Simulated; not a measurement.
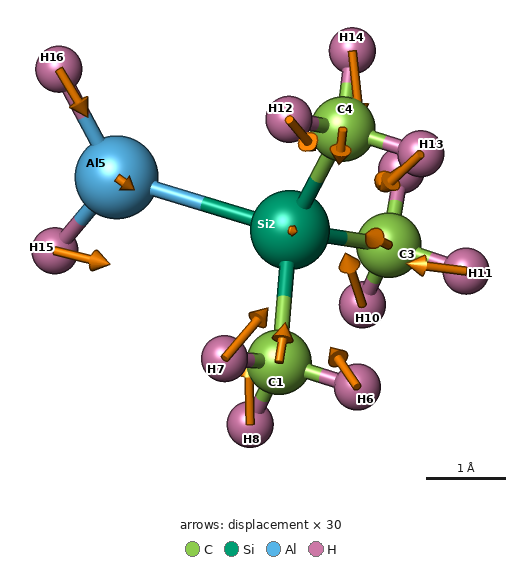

This is a relaxation of C₃H₁₁AlSi. The starting structure is drawn; orange arrows show the displacements, 30 times their true length. The two geometries are superimposed by the best rigid fit.

A ball-and-stick model, seen from a free direction.

The start comes from PBE-D4/def2-SVP.

Computed with RKS PBE0-D4/def2-TZVP. (force threshold 0.005 eV/Å; at most 150 steps)

Question: What did the optimiser do to the structure, and how much energy did it gain?

Answer: The largest moves after the best rigid fit, 0.033 Å, are those of H atoms. By element the largest moves are H 0.033 Å, C 0.020 Å, Al 0.010 Å, Si 0.004 Å. Near-neighbour distances that change, for instance: C–Si 1.908 → 1.887 Å, C–H 1.109 → 1.093 Å, Al–H 1.613 → 1.597 Å, Al–Si 2.475 → 2.470 Å. After 4 geometry steps the energy has fallen by 1.26 kcal/mol. Largest force component: 0.53 eV/Å at the start, 0.0019 eV/Å at the end. Cost: 31 s on 4 threads of Arm Neoverse V2, with other jobs on the host.
